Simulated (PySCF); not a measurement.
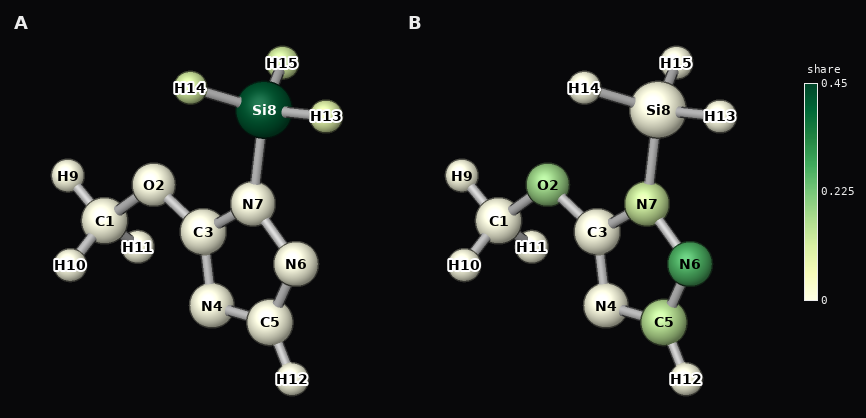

Each panel colours the atoms by their Löwdin share in one orbital (up to four of the largest shares; other atoms are shown as zero). Computed geometry: GFN2-xTB optimisation. No frequency run is at hand to confirm it as a minimum. Method: ωB97X-D/def2-SVPD (PySCF 2.14.0).

The panels show the HOMO, LUMO, in some order. Which is which?

Answer. A: LUMO, 1.86 eV; Si8 0.42, H14 0.12, H15 0.12, H13 0.10
B: HOMO, −8.92 eV; N6 0.27, O2 0.18, C5 0.15, N7 0.13

The geometry is semi-empirical. Around Si such bond lengths and angles can be off by a tenth of an ångström or more and by several degrees, and values that hang on the shape move with them.

Run time: the TDDFT wB97X-D/def2-SVPD run behind this (15 atoms in its input) took 2.3 min (wall time) on one thread (processor not recorded).
